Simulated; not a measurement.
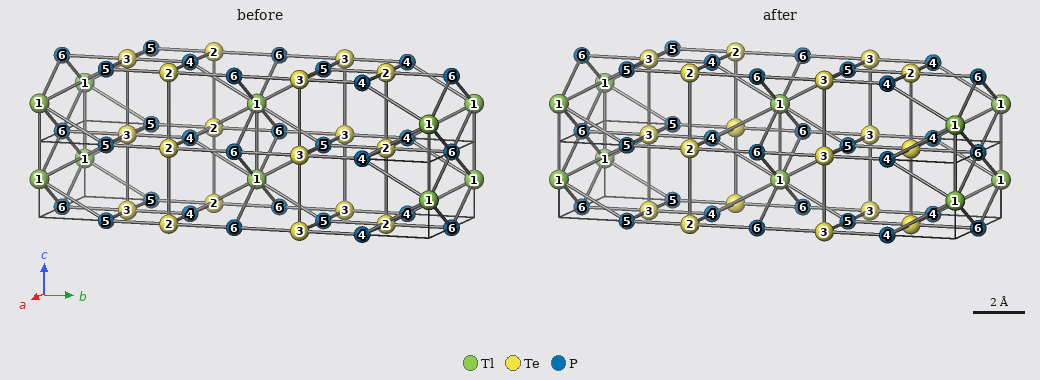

The structure of solid TlTe2P3 (built on the SrCu2O3-65 type type) before (left) and after (right) a relaxation, at one scale.

Style: ball-and-stick. Shown: the conventional cell (2 times the calculation's cell), repeated 1 × 1 × 2 with one cell outlined, slightly off an axis. Lengths and directions refer to the drawn axes.

Theory: DFT, r2SCAN+rVV10, plane waves, PAW.

The input:
```yaml
crystal:
  lattice:
    - [2.7548369805, -8.1306208251, 0.0]
    - [2.7548369805, 8.1306208251, 0.0]
    - [0.0, 0.0, 3.0324396577]
  atoms:
    - { symbol: Tl, position: [0.0, 0.0, 0.5] }
    - { symbol: Te, position: [0.6679205922, 0.3320794078, 0.0] }
    - { symbol: Te, position: [0.3320794078, 0.6679205922, 0.0] }
    - { symbol: P, position: [0.1713270217, 0.8286729783, 0.0] }
    - { symbol: P, position: [0.8286729783, 0.1713270217, 0.0] }
    - { symbol: P, position: [0.5, 0.5, 0.0] }
kpoints:
  mp_grid: { grid: [4, 4, 8] }
hamiltonian:
  xc: r2scan
  dispersion: rvv10
scf:
  occupations: { method: fermi_dirac, width: 0.03 }
relax:
  f_tol: 0.01
  cell: {}
  max_steps: 120
```

Launched with:
```bash
dft run input.yaml --threads 2 --pin off --max-ram 2211MiB --backend cpu --events-out ev --progress --plain --runs-dir out
```

### What changed between the two?

Over 5 accepted moves (6 points after the start) the energy falls by 5.4 meV per atom. The largest force component goes from 0.17 to 0.0052 eV/Å. Pressure: 1.93 GPa at the start and 0.01 GPa at the end. At 1 point the geometry stayed and the basis and grid were re-selected for the new cell (energy shift of 0.1 meV per atom at most each time). The largest moves relative to the cell, 0.029 Å, are those of Te2 and Te3. Te2 goes along −b. By element the largest moves are Te 0.029 Å, P 0.003 Å. Tl stays in place. The volume changes by +2.7 %, with a 5.510 → 5.569 Å (+1.1 %), b 16.261 → 16.549 Å (+1.8 %), c 3.032 → 3.029 Å (−0.1 %). Some distances before and after: Te2–P6 2.731 → 2.808 Å, Tl1–P4 3.172 → 3.217 Å, Te2–P4 2.755 → 2.785 Å, Tl1–P6 3.145 → 3.170 Å. The space group stays Cmmm (No. 65). Cost: 2.2 min on 2 threads of Arm Neoverse V1, on a shared host, peak memory 1.2 GiB.
